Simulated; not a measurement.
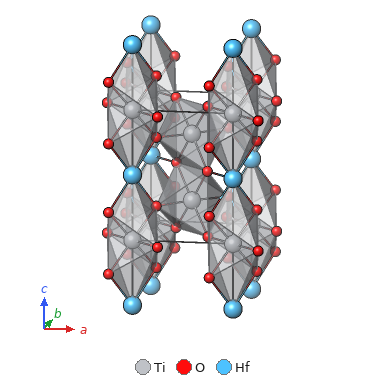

System: HfTi₃O₈, space group Cmmm (No. 65) (cell built by us, not taken from a database). The picture shows the cell.

The given structure:
```yaml
crystal:
  lattice:
    - [3.27671, -3.29787, 0.00000]
    - [3.27671, 3.29787, 0.00000]
    - [0.00000, 0.00000, 6.02647]
  atoms:
    - { symbol: Ti, position: [0.50000, 0.50000, 0.24462] }
    - { symbol: Ti, position: [0.00000, 0.00000, 0.00000] }
    - { symbol: O, position: [0.20005, 0.20005, 0.23620] }
    - { symbol: O, position: [0.79995, 0.79995, 0.23620] }
    - { symbol: O, position: [0.69459, 0.30541, 0.00000] }
    - { symbol: O, position: [0.30541, 0.69459, 0.00000] }
    - { symbol: Ti, position: [0.50000, 0.50000, 0.75538] }
    - { symbol: Hf, position: [0.00000, 0.00000, 0.50000] }
    - { symbol: O, position: [0.20005, 0.20005, 0.76380] }
    - { symbol: O, position: [0.79995, 0.79995, 0.76380] }
    - { symbol: O, position: [0.68682, 0.31318, 0.50000] }
    - { symbol: O, position: [0.31318, 0.68682, 0.50000] }
```

Calculation: Born effective charges by linear response at the zone centre, in units of the proton charge, Cartesian axes of the given cell; DFT, PBEsol, plane waves, PAW. Level: PBEsol, no spin polarisation.

| setting | value |
| --- | --- |
| periodic directions | 3 |
| potentials | PAW |
| wave cutoff | 420 eV |
| k mesh | 4×4×4 |

Predict the mean Born effective charge of each atom. The cases: Ti 1; Ti 2; O 1; O 2; O 3; O 4; Ti 3; Hf; O 5; O 6; O 7; O 8.

The largest in size is that of Ti 2, 6.59 e, and the charges add up to 0.00 e. O 1, O 2, O 5 and O 6 are equally anisotropic; for O 1: its diagonal components run from −4.97 to −1.31 e. The Born charge xx, in e, is 7.122 for Ti 1, 6.283 for Ti 2, −4.967 for O 1, −4.967 for O 2, −1.337 for O 3, −1.337 for O 4, 7.122 for Ti 3, 4.802 for Hf, −4.967 for O 5, −4.967 for O 6, −1.395 for O 7 and −1.395 for O 8. The Born charge zz, in e, is 7.671 for Ti 1, 6.471 for Ti 2, −3.435 for O 1, −3.435 for O 2, −3.529 for O 3, −3.529 for O 4, 7.671 for Ti 3, 7.088 for Hf, −3.435 for O 5, −3.435 for O 6, −4.051 for O 7 and −4.051 for O 8.

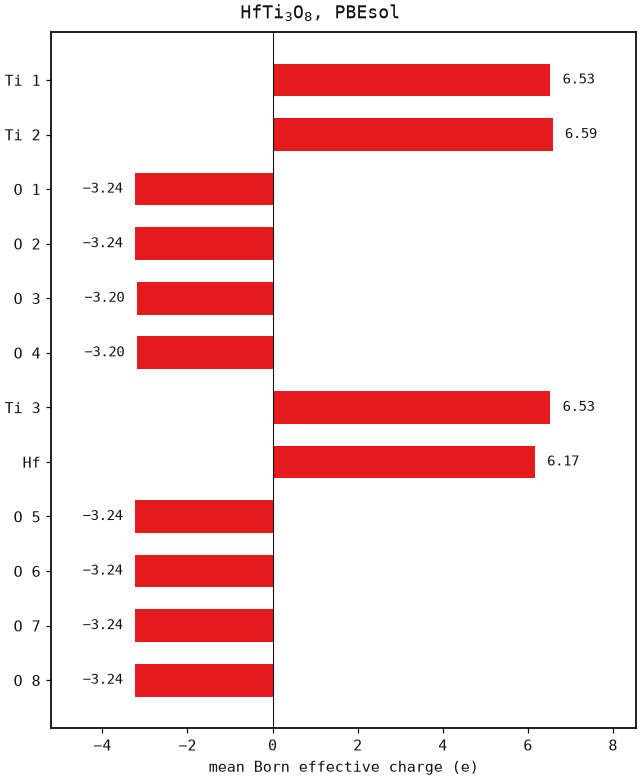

Caveats: empty bands loosely converged; field response not settled on the k mesh; reference bands not vouched for.

The PBEsol phonon run behind this needed 56 s (wall time) on one NVIDIA H100 GPU, with 2 threads of AMD EPYC 7R13 (Zen 3). The host was shared, and the program was a development build.
